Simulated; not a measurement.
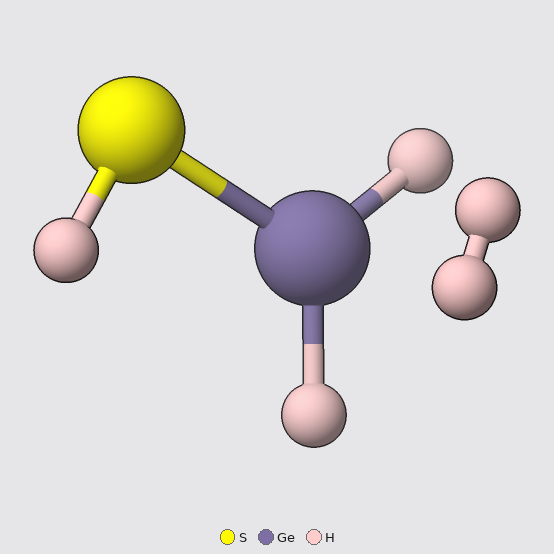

State: charge +1, singlet. The computed structure is the end point of a PBE0-D4/def2-TZVP optimisation. No frequency run is at hand to confirm it as a minimum. Level of theory: RKS PBE0-D4/def2-TZVPP.

**Estimate the HOMO energy (Kohn–Sham orbital).**

−13.92 eV.

**Give the LUMO energy (Kohn–Sham orbital) at this level.**

−7.86 eV.

**Estimate the dispersion correction.**

−8.0 kJ/mol.

Time and hardware: a run of the PBE0-D4/def2-TZVPP calculation behind this (7 atoms in its input) took 5 s on 2 threads of AMD EPYC. The host was shared, so the time is rough. The program was a development build.
